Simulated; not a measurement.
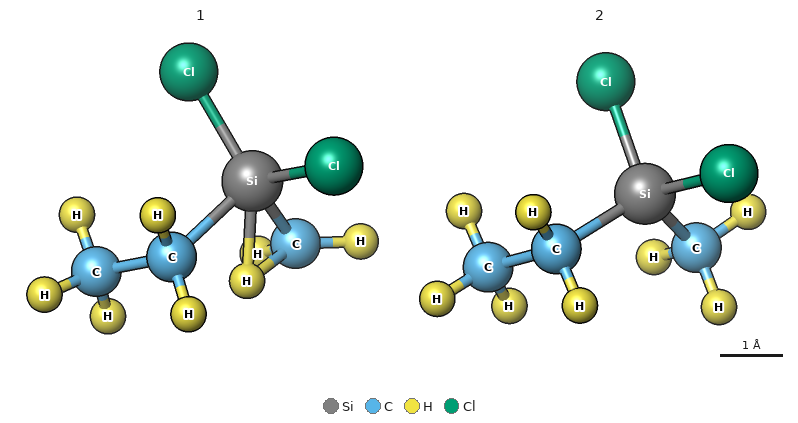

Two geometries of C₃H₈Cl₂Si (started from a transition state, displaced along its imaginary mode), drawn at one scale. One is the start of a relaxation, the other its converged end. The picture is a ball-and-stick view, seen from a free direction.

The calculation used an electronic-structure code, RKS PBE0-D4/def2-TZVP. Set-up: force threshold 0.005 eV/Å; at most 200 steps.

### Which geometry has the lower energy?

Structure 2 is the relaxed one. The largest move after the best rigid fit is that of an H atom, 1.44 Å. By element the largest moves are H 1.44 Å, Cl 0.50 Å, C 0.34 Å, Si 0.27 Å. Near-neighbour distances that change, for instance: C–H 1.578 → 3.345 Å, H–Si 1.652 → 2.454 Å, C–H 1.440 → 1.093 Å, C–Si 1.930 → 1.859 Å. Bond angles that change, for instance: C–Si–Cl 129.4° → 108.3°, Si–C–H 90.1° → 107.4°, C–Si–C 98.5° → 114.8°. After 13 accepted moves (14 points after the start) the energy has fallen by 3.224 eV. The largest force component goes from 2.6 to 0.0037 eV/Å. The line search rejected the trial step at point 8 of the run, counted from 0.

Timing: the PBE0-D4/def2-TZVP run behind this (14 atoms in its input) took 45 s of wall time on one NVIDIA H100 GPU, with 2 threads (processor not recorded). The GPU was shared, and the program was a development build.
